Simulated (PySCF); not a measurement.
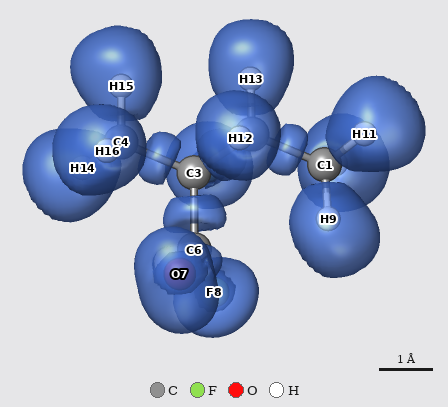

Figure 1: C5H8F2O. Isosurface of the ELF at 0.75 (blue), seen across its widest extent. Core shells and regions of very low density are left out.

Geometry: GFN2-xTB.

The calculation used PBE0/pcSseg-1, SCF density, gas phase, non-relativistic (PySCF).

Input

```
{"job": {"kind": "nmr", "xc": "PBE0", "basis": "pcSseg-1"}, "charge": 0, "multiplicity": 1}
C     -1.996020     0.030361     0.147778
C     -0.659002    -0.662786     0.389100
C      0.488376     0.011205    -0.381307
C      1.830140    -0.683875    -0.151729
F      0.199031    -0.029749    -1.733778
C      0.597327     1.458713     0.055204
O      0.922553     1.860496     1.117294
F      0.269296     2.326455    -0.923877
H     -1.982537     1.048799     0.531073
H     -2.217567     0.063951    -0.916408
H     -2.791769    -0.514199     0.649165
H     -0.407172    -0.646575     1.450164
H     -0.716747    -1.701076     0.056719
H      2.592803    -0.234905    -0.784299
H      1.741686    -1.737133    -0.405545
H      2.122003    -0.580737     0.889035
```

Command:

```sh
OMP_NUM_THREADS=1 python probes_run.py task.json out
```

> Describe the localisation domains.

The ELF exceeds this value in four regions between bonded C–C atoms (shared pairs), eight regions around hydrogen nuclei, two regions on F in which the atom's valence shell and bonds are merged and one region on O in which the atom's valence shell and bonds are merged. Profiles from the grid: C–O (1.18 Å): the ELF peaks at about 0.85 between the atoms: a short, multiple covalent bond. C–F (1.35 Å): the ELF peaks at about 0.80 between the atoms (a shared but strongly polarised pair).

Time and hardware: the PBE0/pcSseg-1 NMR shielding run behind this (16 atoms in its input) took 46 s of wall time on one thread (processor not recorded).
